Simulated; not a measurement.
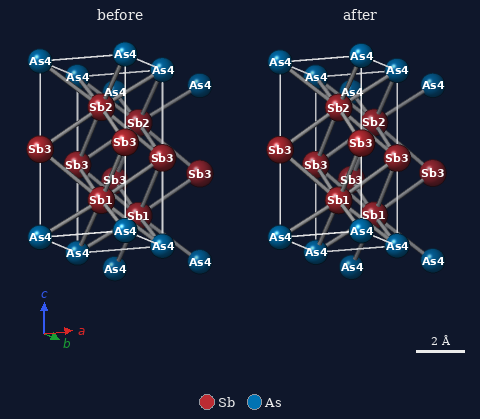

The structure of solid Sb$_{3}$As (a generated structure, set up in P4/mmm) (coarse preliminary run) before (left) and after (right) a relaxation, at one scale.

Style: ball-and-stick. Shown: the cell of the calculation, repeated 1 × 2 × 1 with one cell outlined, from a free direction.

Theory: DFT PBE, scalar-relativistic, plane waves, PAW. (plane-wave cutoff 420 eV; k-point mesh 4 × 4 × 2; occupations gaussian; smearing width 0.1 eV; no spin polarisation; cell and atoms relaxed; force threshold 0.04 eV/Å; at most 70 steps)

Question: Summarise the run.

Answer: The largest moves relative to the cell, 0.009 Å, are those of Sb1 and Sb2. Sb1 goes along −c. As stays in place. Cell: a = b 3.875 → 3.706 Å (−4.4 %), c 7.483 → 7.440 Å (−0.6 %). Volume −9.1 %. Near-neighbour distances that change, for instance: Sb1–As4 3.262 → 3.151 Å, Sb1–Sb3 3.375 → 3.277 Å, Sb1–Sb2 3.540 → 3.502 Å. Bond angles that change, for instance: Sb3–Sb1–Sb3 108.5° → 106.2°. The space group stays P4/mmm (No. 123). After 2 accepted moves (3 points after the start) the energy has fallen by 53.1 meV per atom. Largest force component: 0.012 eV/Å at the start, 0.0012 eV/Å at the end. Pressure: −4.89 GPa at the start and −0.24 GPa at the end. The SCF was repeated once at an unchanged geometry on a basis and grid sized afresh for the cell, which shifted the energy by 0.5 meV per atom at most. Cost: 15 s on 1 thread of Intel(R) Xeon(R) Processor @ 2.70GHz, on a shared host, peak memory 0.41 GiB.

Limits of the set-up: the k-point mesh may be coarse for a cell with partly filled bands.
